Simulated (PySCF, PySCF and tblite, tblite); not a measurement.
**C5H7NO2Se: conformers and averaged spectra**

Aim: find the conformers of C5H7NO2Se (`COCc1cn[se]c1O`), weigh them, and average their properties.

Programs: PySCF 2.14.0 with density-fitted response routines of our own, and tblite 0.8.0. All values are computed, except where a source is named. Atoms count from 0 throughout.

### 1 The molecule as given

16 atoms, charge 0, multiplicity 1; geometry from: distance geometry.

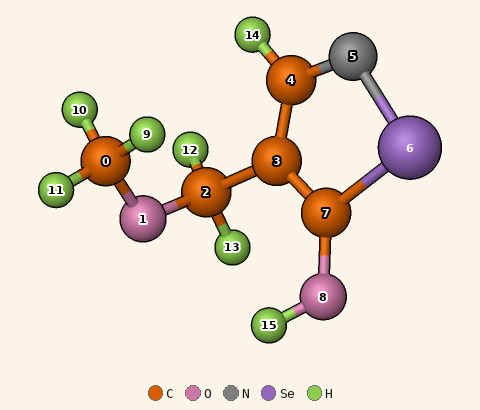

The starting geometry (carbon orange, oxygen pink, nitrogen grey, selenium purple, hydrogen green), atoms numbered.

### 2 GFN2-xTB relaxation, conformer 1

Job settings and geometry (Å):

```
{"job": {"xc": "GFN2-xTB", "basis": "xTB", "kind": "relax"}, "charge": 0, "multiplicity": 1}
C      2.017800    -0.157800     0.523800
O      1.494400     0.274900    -0.699400
C      0.364700    -0.340400    -1.108900
C     -0.814000    -0.151000    -0.161400
C     -1.223200    -1.149800     0.667100
N     -2.251000    -0.932900     1.464200
Se    -2.939100     0.861300     1.260600
C     -1.473400     1.031200    -0.098800
O     -1.238600     2.179400    -0.837700
H      1.313700    -0.015700     1.377300
H      2.296300    -1.238900     0.509000
H      2.920300     0.445700     0.790700
H      0.490200    -1.375400    -1.363000
H      0.035100     0.202800    -2.042300
H     -0.719300    -2.139100     0.668300
H     -0.281600     2.514700    -0.960800
```

Launch:

```sh
> OMP_NUM_THREADS=1 python ens_run.py task.json out
```

This one command runs the whole study; its stages follow in the order run.

The log of the run:

```text
step      E/eV     max force
  0    -774.04516    3.099
  1    -774.45339    2.082
  2    -774.60703    1.175
  3    -774.71488    0.747
  4    -774.75625    0.769
  5    -774.80643    0.642
  6    -774.82989    0.412
  7    -774.85623    0.324
  8    -774.86700    0.274
  9    -774.87703    0.253
 10    -774.88460    0.210
 11    -774.89145    0.218
 12    -774.89661    0.214
 13    -774.90024    0.150
 14    -774.90312    0.139
 15    -774.90676    0.201
 16    -774.91229    0.268
 17    -774.91864    0.251
 18    -774.92321    0.147
 19    -774.92554    0.143
 20    -774.92694    0.204
 21    -774.92857    0.127
 22    -774.93023    0.105
 23    -774.93091    0.098
 24    -774.93158    0.057
 25    -774.93219    0.066
 26    -774.93291    0.067
 27    -774.93372    0.085
 28    -774.93473    0.095
 29    -774.93585    0.081
 30    -774.93691    0.074
 31    -774.93774    0.088
 32    -774.93838    0.084
 33    -774.93889    0.061
 34    -774.93932    0.049
 35    -774.93972    0.055
 36    -774.94014    0.052
 37    -774.94064    0.062
 38    -774.94125    0.072
 39    -774.94197    0.075
 40    -774.94280    0.087
 41    -774.94379    0.087
 42    -774.94493    0.080
 43    -774.94611    0.089
 44    -774.94733    0.083
 45    -774.94879    0.087
 46    -774.95070    0.094
 47    -774.95328    0.114
 48    -774.95682    0.151
 49    -774.96175    0.176
 50    -774.96858    0.210
 51    -774.97701    0.252
 52    -774.98475    0.298
 53    -774.96479    0.486
 54    -774.99412    0.162
 55    -774.99675    0.137
 56    -774.99991    0.120
 57    -775.00109    0.096
 58    -775.00369    0.143
 59    -775.00521    0.125
 60    -775.00624    0.065
 61    -775.00698    0.063
 62    -775.00748    0.063
 63    -775.00793    0.058
 64    -775.00849    0.045
 65    -775.00890    0.041
 66    -775.00926    0.044
 67    -775.00952    0.052
 68    -775.00979    0.050
 69    -775.01014    0.052
 70    -775.01061    0.072
 71    -775.01116    0.079
 72    -775.01172    0.057
 73    -775.01233    0.051
 74    -775.01301    0.056
 75    -775.01381    0.071
 76    -775.01471    0.081
 77    -775.01566    0.083
 78    -775.01657    0.062
 79    -775.01731    0.056
 80    -775.01790    0.068
 81    -775.01849    0.071
 82    -775.01916    0.084
 83    -775.01981    0.074
 84    -775.02044    0.063
 85    -775.02098    0.058
 86    -775.02142    0.040
 87    -775.02142    0.040
 88    -775.02155    0.035
 89    -775.02172    0.032
 90    -775.02180    0.033
 91    -775.02190    0.020
 92    -775.02196    0.019
 93    -775.02201    0.016
 94    -775.02204    0.013
 95    -775.02206    0.013
 96    -775.02208    0.010
 97    -775.02210    0.010
 98    -775.02211    0.011
 99    -775.02213    0.009
100    -775.02214    0.008
101    -775.02215    0.007
102    -775.02217    0.009
103    -775.02218    0.010
104    -775.02219    0.009
105    -775.02221    0.009
106    -775.02222    0.009
107    -775.02223    0.010
108    -775.02225    0.012
109    -775.02226    0.009
110    -775.02227    0.008
111    -775.02229    0.010
112    -775.02230    0.012
113    -775.02232    0.013
114    -775.02235    0.015
115    -775.02238    0.015
116    -775.02241    0.014
117    -775.02243    0.012
118    -775.02245    0.012
119    -775.02247    0.011
120    -775.02249    0.008
121    -775.02250    0.008
122    -775.02250    0.005
123    -775.02251    0.005
124    -775.02252    0.005
125    -775.02252    0.005
126    -775.02252    0.005
127    -775.02253    0.004
128    -775.02253    0.004
```

The energy fell by 0.977 eV, and the atoms moved 0.57 Å (root mean square).

GFN2-xTB relaxation, conformer 2:

Job settings and geometry (Å):

```
{"job": {"xc": "GFN2-xTB", "basis": "xTB", "kind": "relax"}, "charge": 0, "multiplicity": 1}
C      2.495200     0.711800    -0.396700
O      1.127800     0.621900    -0.803500
C      0.505600    -0.446500    -0.199000
C     -0.886200    -0.045600     0.290300
C     -1.056800     0.691600     1.415700
N     -2.306600     0.978300     1.763600
Se    -3.633400     0.254400     0.596500
C     -1.993400    -0.449000    -0.360400
O     -2.098100    -1.209100    -1.497100
H      3.084300    -0.068800    -0.934900
H      2.859500     1.691300    -0.750600
H      2.609600     0.565200     0.690600
H      1.038100    -0.886300     0.662600
H      0.395000    -1.260400    -0.948500
H     -0.201600     1.072500     2.014100
H     -1.946400    -2.212300    -1.554100
```

The log of the run:

```text
step      E/eV     max force
  0    -773.74591    3.538
  1    -774.15208    2.333
  2    -774.33795    1.259
  3    -774.45558    0.676
  4    -774.48200    0.514
  5    -774.51437    0.423
  6    -774.52983    0.364
  7    -774.54957    0.365
  8    -774.55928    0.249
  9    -774.56751    0.212
 10    -774.57377    0.206
 11    -774.58043    0.208
 12    -774.58651    0.222
 13    -774.59238    0.207
 14    -774.59865    0.208
 15    -774.60695    0.293
 16    -774.61839    0.361
 17    -774.63251    0.332
 18    -774.64539    0.383
 19    -774.63907    1.149
 20    -774.65969    0.531
 21    -774.66702    0.193
 22    -774.67310    0.179
 23    -774.68304    0.372
 24    -774.68779    0.170
 25    -774.69253    0.201
 26    -774.69939    0.199
 27    -774.70682    0.203
 28    -774.71384    0.212
 29    -774.72032    0.193
 30    -774.72081    0.509
 31    -774.72625    0.139
 32    -774.72809    0.130
 33    -774.73238    0.101
 34    -774.73475    0.103
 35    -774.73666    0.078
 36    -774.73776    0.073
 37    -774.73899    0.079
 38    -774.74041    0.096
 39    -774.74210    0.105
 40    -774.74413    0.110
 41    -774.74672    0.137
 42    -774.74954    0.108
 43    -774.75136    0.168
 44    -774.75248    0.069
 45    -774.75307    0.067
 46    -774.75371    0.063
 47    -774.75426    0.062
 48    -774.75502    0.056
 49    -774.75563    0.065
 50    -774.75633    0.071
 51    -774.75723    0.072
 52    -774.75842    0.099
 53    -774.75958    0.088
 54    -774.76044    0.072
 55    -774.76110    0.079
 56    -774.76187    0.072
 57    -774.76281    0.080
 58    -774.76374    0.078
 59    -774.76439    0.071
 60    -774.76483    0.075
 61    -774.76527    0.068
 62    -774.76595    0.079
 63    -774.76733    0.083
 64    -774.76872    0.093
 65    -774.77037    0.126
 66    -774.77260    0.151
 67    -774.77562    0.153
 68    -774.77893    0.126
 69    -774.78152    0.088
 70    -774.78306    0.094
 71    -774.78398    0.083
 72    -774.78451    0.130
 73    -774.78535    0.054
 74    -774.78619    0.052
 75    -774.78709    0.057
 76    -774.78806    0.066
 77    -774.78914    0.077
 78    -774.79025    0.089
 79    -774.79143    0.084
 80    -774.79273    0.092
 81    -774.79412    0.107
 82    -774.79560    0.102
 83    -774.79718    0.098
 84    -774.79872    0.095
 85    -774.79998    0.096
 86    -774.80096    0.092
 87    -774.80187    0.079
 88    -774.80274    0.057
 89    -774.80357    0.059
 90    -774.80411    0.086
 91    -774.80501    0.095
 92    -774.80643    0.094
 93    -774.80813    0.091
 94    -774.80975    0.093
 95    -774.81111    0.084
 96    -774.81241    0.110
 97    -774.81368    0.130
 98    -774.81539    0.092
 99    -774.81740    0.095
100    -774.81840    0.101
101    -774.81982    0.128
102    -774.82141    0.103
103    -774.82285    0.103
104    -774.82480    0.184
105    -774.82622    0.125
106    -774.82793    0.108
107    -774.83064    0.220
108    -774.83230    0.144
109    -774.83582    0.141
110    -774.83082    0.624
111    -774.84131    0.155
112    -774.84466    0.168
113    -774.84341    0.666
114    -774.85304    0.171
115    -774.85781    0.153
116    -774.84910    0.711
117    -774.86742    0.131
118    -774.87043    0.114
119    -774.87140    0.245
120    -774.87414    0.096
121    -774.87528    0.096
122    -774.88344    0.138
123    -774.88673    0.181
124    -774.89372    0.234
125    -774.90008    0.276
126    -774.90752    0.212
127    -774.91269    0.211
128    -774.91556    0.227
129    -774.91990    0.154
130    -774.92362    0.119
131    -774.92896    0.196
132    -774.93392    0.238
133    -774.93880    0.265
134    -774.94476    0.192
135    -774.94502    0.397
136    -774.95298    0.454
137    -774.95926    0.212
138    -774.96640    0.188
139    -774.97172    0.234
140    -774.97542    0.148
141    -774.97933    0.235
142    -774.98284    0.139
143    -774.98626    0.125
144    -774.98835    0.115
145    -774.99021    0.106
146    -774.99203    0.092
147    -774.99353    0.088
148    -774.99446    0.071
149    -774.99527    0.084
150    -774.99599    0.065
151    -774.99599    0.065
152    -774.99622    0.040
153    -774.99649    0.036
154    -774.99666    0.035
155    -774.99681    0.027
156    -774.99693    0.024
157    -774.99703    0.026
158    -774.99715    0.032
159    -774.99730    0.036
160    -774.99744    0.024
161    -774.99754    0.022
162    -774.99760    0.021
163    -774.99765    0.023
164    -774.99770    0.019
165    -774.99776    0.025
166    -774.99784    0.030
167    -774.99795    0.032
168    -774.99810    0.031
169    -774.99826    0.036
170    -774.99840    0.030
171    -774.99850    0.032
172    -774.99859    0.030
173    -774.99869    0.028
174    -774.99878    0.023
175    -774.99886    0.021
176    -774.99893    0.024
177    -774.99901    0.026
178    -774.99909    0.029
179    -774.99916    0.023
180    -774.99923    0.024
181    -774.99930    0.021
182    -774.99936    0.017
183    -774.99941    0.014
184    -774.99944    0.016
185    -774.99948    0.018
186    -774.99953    0.018
187    -774.99958    0.016
188    -774.99962    0.021
189    -774.99967    0.020
190    -774.99974    0.020
191    -774.99983    0.026
192    -774.99994    0.027
193    -775.00004    0.032
194    -775.00009    0.021
195    -775.00012    0.012
196    -775.00014    0.013
197    -775.00017    0.014
198    -775.00019    0.017
199    -775.00021    0.010
200    -775.00023    0.010
201    -775.00025    0.009
202    -775.00026    0.010
203    -775.00027    0.009
204    -775.00028    0.007
205    -775.00028    0.006
206    -775.00029    0.005
207    -775.00029    0.005
208    -775.00029    0.006
209    -775.00030    0.010
210    -775.00031    0.012
211    -775.00032    0.010
212    -775.00033    0.005
213    -775.00033    0.006
214    -775.00034    0.008
215    -775.00034    0.008
216    -775.00035    0.006
217    -775.00035    0.005
218    -775.00036    0.005
219    -775.00036    0.009
220    -775.00037    0.008
221    -775.00037    0.005
222    -775.00037    0.005
223    -775.00038    0.008
224    -775.00038    0.010
225    -775.00039    0.007
226    -775.00039    0.003
```

Gain 1.254 eV; displacement 1.26 Å root mean square.

### 3 Shieldings, conformer 1: WP04/pcSseg-1 in acetonitrile

Job settings and geometry (Å):

```
{"job": {"xc": "WP04", "basis": "pcSseg-1", "solvent": "acetonitrile", "kind": "nmr", "pop": true}, "charge": 0, "multiplicity": 1}
C      2.088987     0.226526     0.354470
O      1.360374     0.421779    -0.837801
C      0.328287    -0.532655    -1.030899
C     -0.859069    -0.275693    -0.143390
C     -1.709655    -1.248037     0.427584
N     -2.713146    -0.863746     1.159441
Se    -2.770600     0.925045     1.287545
C     -1.259759     0.993011     0.199836
O     -0.678244     2.150828    -0.136372
H      1.441067     0.279924     1.236479
H      2.594624    -0.744761     0.345427
H      2.829785     1.022312     0.397112
H      0.708149    -1.549340    -0.865474
H      0.045130    -0.435554    -2.085726
H     -1.571081    -2.308455     0.281470
H      0.157554     1.947760    -0.601115
```

The log of the run:

```text
coarse grid: 66016 points
cycle   1  E = -2821.9672255678  dE =  5.460e-01  |g| = 1.224e+00  |ddm| = 4.127e+00
cycle   2  E = -2821.5207362920  dE =  4.465e-01  |g| = 1.892e+00  |ddm| = 2.650e+00
cycle   3  E = -2822.1959864999  dE = -6.753e-01  |g| = 3.000e-01  |ddm| = 1.971e+00
cycle   4  E = -2822.2077117395  dE = -1.173e-02  |g| = 1.859e-01  |ddm| = 3.809e-01
cycle   5  E = -2822.2155847463  dE = -7.873e-03  |g| = 5.461e-02  |ddm| = 2.068e-01
cycle   6  E = -2822.2161456055  dE = -5.609e-04  |g| = 1.292e-02  |ddm| = 4.974e-02
cycle   7  E = -2822.2161796204  dE = -3.401e-05  |g| = 6.786e-03  |ddm| = 1.884e-02
cycle   8  E = -2822.2161884812  dE = -8.861e-06  |g| = 1.062e-03  |ddm| = 6.428e-03
final grid: 140128 points
cycle   9  E = -2822.2161734455  dE =  3.558e-07  |g| = 1.721e-03  |ddm| = 3.983e-03
cycle  10  E = -2822.2161716009  dE =  1.845e-06  |g| = 3.210e-03  |ddm| = 4.103e-03
cycle  11  E = -2822.2161741568  dE = -2.556e-06  |g| = 2.732e-04  |ddm| = 2.809e-03
cycle  12  E = -2822.2161741729  dE = -1.606e-08  |g| = 6.034e-05  |ddm| = 2.322e-04
cycle  13  E = -2822.2161741736  dE = -7.026e-10  |g| = 2.190e-05  |ddm| = 6.621e-05
converged SCF energy = -2822.2161741736

GIAO shielding tensors (ppm)
atom      isotropic    diamagn.    paramagn.     s11        s22        s33       span
  0 C      114.598     246.999    -132.401     80.451     93.337    170.005     89.554
  1 O      304.487     400.069     -95.581    284.519    308.553    320.391     35.872
  2 C      101.507     244.461    -142.954     70.967     85.285    148.268     77.301
  3 C       54.242     265.332    -211.090     -3.766     42.452    124.040    127.806
  4 C        9.687     247.899    -238.211    -74.078      3.734     99.406    173.483
  5 N      -64.390     331.766    -396.156   -239.896   -114.318    161.045    400.942
  6 Se     681.643    3003.178   -2321.535    114.197    864.870   1065.861    951.664
  7 C      -30.523     252.222    -282.745   -115.563    -32.130     56.123    171.686
  8 O      182.292     394.425    -212.133     99.740    161.228    285.909    186.169
  9 H       28.480      32.674      -4.194     24.242     28.469     32.728      8.486
 10 H       28.598      29.565      -0.967     25.246     25.799     34.749      9.503
 11 H       28.318      28.950      -0.631     24.862     25.603     34.489      9.628
 12 H       27.387      31.207      -3.819     22.228     27.620     32.313     10.085
 13 H       26.770      28.996      -2.227     22.777     26.416     31.116      8.339
 14 H       24.007      30.105      -6.098     20.837     24.973     26.211      5.373
 15 H       23.196      34.140     -10.944     11.814     23.450     34.324     22.510
```

Wall time 48 s (1 thread of Arm Neoverse V1, shared host); peak memory 1.1 GiB.

Key values: HOMO -7.99 eV, LUMO -2.90 eV; dipole 3.94 D.

The fields below are evaluated on a grid from the run's orbitals.

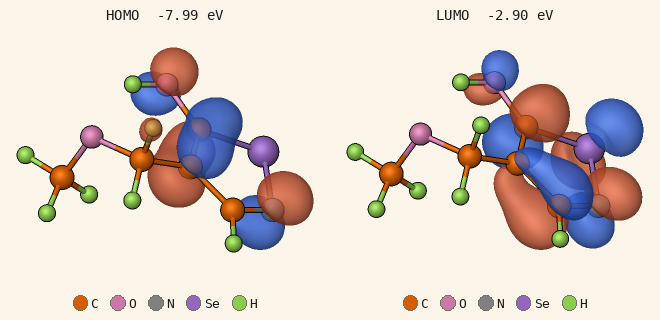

Frontier orbitals at WP04/pcSseg-1; each surface holds 70 % of the orbital's density, blue and red mark the sign.

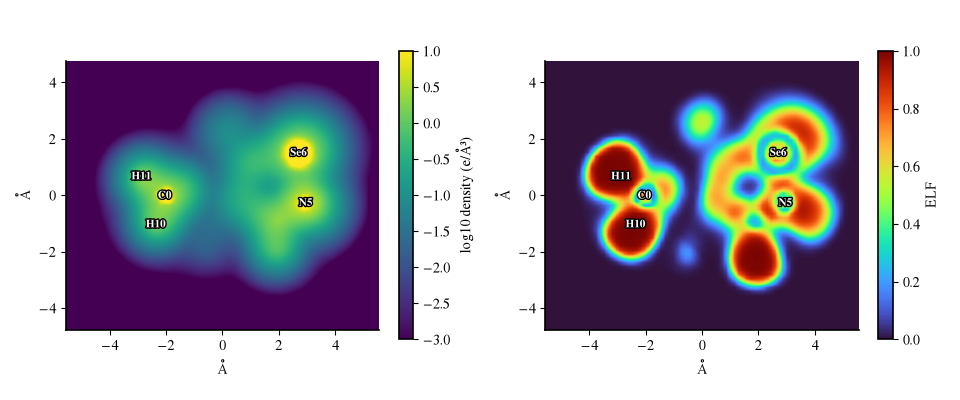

Density (left) and ELF (right) in a plane through or near 5 of the atoms.

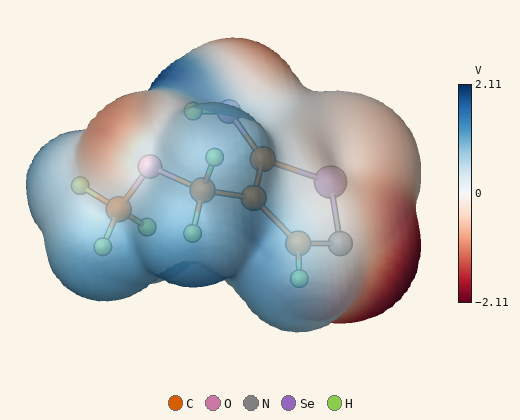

The potential that a unit positive charge feels on the 0.002 e/bohr³ surface, from -2.11 V near N5 to 1.47 V near H15.

### 4 Single-point energy, conformer 1: PBE0/def2-SVP in acetonitrile

The job, as its differences from that of step 3:

```diff
@@ -1,2 +1,2 @@
-{"job": {"xc": "WP04", "basis": "pcSseg-1", "solvent": "acetonitrile", "kind": "nmr", "pop": true}, "charge": 0, "multiplicity": 1}
+{"job": {"xc": "PBE0", "basis": "def2-SVP", "solvent": "acetonitrile", "kind": "sp"}, "charge": 0, "multiplicity": 1}
 C      2.088987     0.226526     0.354470
```

The log of the run:

```text
coarse grid: 66016 points
cycle   1  E = -2800.0488224362  dE =  6.704e-01  |g| = 7.151e-01  |ddm| = 4.638e+00
cycle   2  E = -2799.9522198826  dE =  9.660e-02  |g| = 1.003e+00  |ddm| = 1.503e+00
cycle   3  E = -2800.1427261201  dE = -1.905e-01  |g| = 1.193e-01  |ddm| = 9.764e-01
cycle   4  E = -2800.1449619095  dE = -2.236e-03  |g| = 7.149e-02  |ddm| = 1.744e-01
cycle   5  E = -2800.1461715984  dE = -1.210e-03  |g| = 1.213e-02  |ddm| = 7.996e-02
cycle   6  E = -2800.1461976340  dE = -2.604e-05  |g| = 5.786e-03  |ddm| = 1.605e-02
cycle   7  E = -2800.1462056443  dE = -8.010e-06  |g| = 1.040e-03  |ddm| = 7.153e-03
final grid: 140128 points
cycle   8  E = -2800.1462137615  dE =  1.883e-07  |g| = 1.479e-03  |ddm| = 3.246e-03
cycle   9  E = -2800.1462130474  dE =  7.140e-07  |g| = 2.268e-03  |ddm| = 4.121e-03
cycle  10  E = -2800.1462142389  dE = -1.191e-06  |g| = 1.902e-04  |ddm| = 2.547e-03
cycle  11  E = -2800.1462142460  dE = -7.131e-09  |g| = 3.301e-05  |ddm| = 1.959e-04
cycle  12  E = -2800.1462142463  dE = -2.560e-10  |g| = 1.267e-05  |ddm| = 4.401e-05
converged SCF energy = -2800.1462142463
```

It took 14 s on 1 thread of Arm Neoverse V1, shared host; peak memory 0.85 GiB.

In short: HOMO -6.72 eV, LUMO -0.58 eV; dipole 4.10 D.

### 5 Shieldings, conformer 2: WP04/pcSseg-1 in acetonitrile

Job settings and geometry (Å):

```
{"job": {"xc": "WP04", "basis": "pcSseg-1", "solvent": "acetonitrile", "kind": "nmr", "pop": false}, "charge": 0, "multiplicity": 1}
C      2.358980     0.083509    -1.068941
O      0.967521     0.149812    -0.882072
C      0.572470    -0.086667     0.455550
C     -0.921750    -0.005474     0.578057
C     -1.604493     0.131319     1.809951
N     -2.902883     0.165557     1.821449
Se    -3.558679     0.032476     0.157877
C     -1.806341    -0.080955    -0.467973
O     -1.553255    -0.207332    -1.774642
H      2.743448    -0.912584    -0.819888
H      2.541968     0.293825    -2.120660
H      2.874701     0.827510    -0.451716
H      1.038540     0.655930     1.122262
H      0.921975    -1.084889     0.773948
H     -1.091498     0.206857     2.756847
H     -0.588304    -0.159951    -1.901460
```

The log of the run:

```text
coarse grid: 66016 points
cycle   1  E = -2821.9702268779  dE =  5.566e-01  |g| = 1.221e+00  |ddm| = 4.143e+00
cycle   2  E = -2821.5377060325  dE =  4.325e-01  |g| = 1.874e+00  |ddm| = 2.617e+00
cycle   3  E = -2822.1985790952  dE = -6.609e-01  |g| = 2.875e-01  |ddm| = 1.929e+00
cycle   4  E = -2822.2090770537  dE = -1.050e-02  |g| = 1.798e-01  |ddm| = 3.720e-01
cycle   5  E = -2822.2163716386  dE = -7.295e-03  |g| = 5.433e-02  |ddm| = 2.025e-01
cycle   6  E = -2822.2169360226  dE = -5.644e-04  |g| = 1.164e-02  |ddm| = 4.876e-02
cycle   7  E = -2822.2169623710  dE = -2.635e-05  |g| = 6.849e-03  |ddm| = 1.782e-02
cycle   8  E = -2822.2169717329  dE = -9.362e-06  |g| = 1.000e-03  |ddm| = 6.339e-03
final grid: 140128 points
cycle   9  E = -2822.2169591186  dE =  2.614e-07  |g| = 1.630e-03  |ddm| = 4.247e-03
cycle  10  E = -2822.2169576252  dE =  1.493e-06  |g| = 2.960e-03  |ddm| = 3.792e-03
cycle  11  E = -2822.2169597312  dE = -2.106e-06  |g| = 3.053e-04  |ddm| = 2.595e-03
cycle  12  E = -2822.2169597521  dE = -2.090e-08  |g| = 6.078e-05  |ddm| = 2.680e-04
cycle  13  E = -2822.2169597528  dE = -7.435e-10  |g| = 2.101e-05  |ddm| = 6.862e-05
converged SCF energy = -2822.2169597528

GIAO shielding tensors (ppm)
atom      isotropic    diamagn.    paramagn.     s11        s22        s33       span
  0 C      112.615     242.403    -129.788     81.832     84.954    171.060     89.228
  1 O      310.698     404.022     -93.324    276.566    321.247    334.281     57.715
  2 C       98.284     246.562    -148.278     67.634     81.924    145.294     77.660
  3 C       55.672     261.798    -206.126      0.945     41.201    124.872    123.927
  4 C       10.655     246.340    -235.685    -71.621      3.909     99.677    171.298
  5 N      -63.961     331.796    -395.756   -241.616   -114.689    164.423    406.039
  6 Se     679.690    3003.156   -2323.466    108.783    854.795   1075.492    966.709
  7 C      -28.528     249.040    -277.569   -109.693    -31.360     55.467    165.160
  8 O      188.974     394.042    -205.068    108.820    173.363    284.740    175.920
  9 H       28.331      28.482      -0.151     24.821     25.849     34.322      9.501
 10 H       28.066      28.098      -0.031     24.073     25.771     34.356     10.283
 11 H       28.351      28.409      -0.057     24.844     25.759     34.452      9.607
 12 H       27.055      31.719      -4.664     22.274     27.354     31.538      9.264
 13 H       26.978      31.469      -4.491     23.076     27.352     30.505      7.430
 14 H       24.055      29.683      -5.627     20.765     24.998     26.403      5.638
 15 H       23.098      35.004     -11.906     10.524     22.545     36.225     25.702
```

It took 36 s on 1 thread of Arm Neoverse V1, shared host; peak memory 1.2 GiB.

Key values: HOMO -7.93 eV, LUMO -2.82 eV; dipole 5.91 D.

(Continued in part 2 of 2.)
